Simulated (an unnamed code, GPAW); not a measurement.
# Polarising AgCl (001), 5 units with a field along the normal

The dipole of the cell at several fields, atoms fixed. What does the strongest field give, and what length does the slope stand for?

**Method.** GPAW 26.7.0, plane waves (400 eV), PAW setups, PBE, 7×7 mesh, a dipole layer in the vacuum; geometry relaxed without an applied field with the unnamed code. The cell's area is 15.06 Å², and e/ε0 = 180.95 V Å.

The runs, one held back:

| field (V/Å) | dipole (e Å) |
| --- | --- |
| −0.2 | −0.1900 |
| −0.1 | −0.0949 |
| −0.05 | −0.0475 |
| 0.05 | 0.0475 |
| 0.1 | 0.0949 |
| 0.2 | 0.1900 |
| 0.3 | ? |

**Question.** What is the dipole at 0.3 V/Å?

Worked answer. A line through the 6 points has the slope α = 0.950 e Å per V/Å and the intercept p₀ = 0.0000 e Å (r.m.s. residual 5.2e−05). At 0.3 V/Å it gives p = 0.0000 + 0.950 × 0.3 = 0.2849 e Å; the run gives 0.2858 e Å, so the response stays linear to 0.3 % of the induced part. Dividing by ε0 and the area: α/(ε0 A) = 0.950 × 180.95 / 15.06 = 11.41 Å, against 11.71 Å between the outer nuclei. For a gapped layer this length is t(1 − 1/ε), so it fixes ε only once a thickness t is chosen.

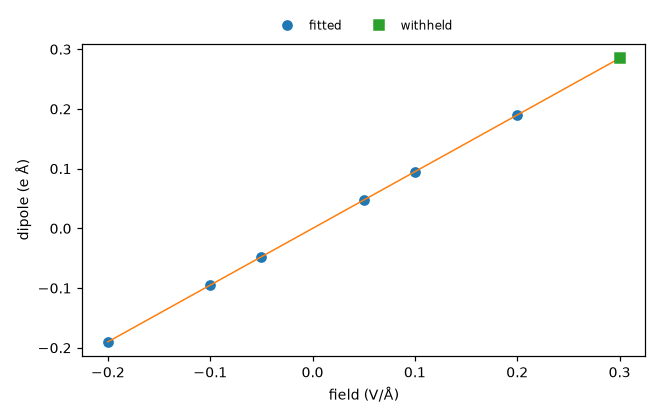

The line and the withheld run.

**Limits.** This is the electronic response alone; ions that move would add to it in polar layers. No run was spin-polarised, so magnetic states weren't tested.

Measured cost of this study's runs, whether or not they are used above (PBE, AgCl, 10 atoms), on shared hosts:

| program | run | k-mesh | cutoff | hardware | runs | wall time |
| --- | --- | --- | --- | --- | --- | --- |
| unnamed code | cell relaxation | 7×7×1 | 420 eV | 4 threads of Intel Xeon Platinum 8375C at 2.90GHz (Ice Lake) | 1 | 38 s |
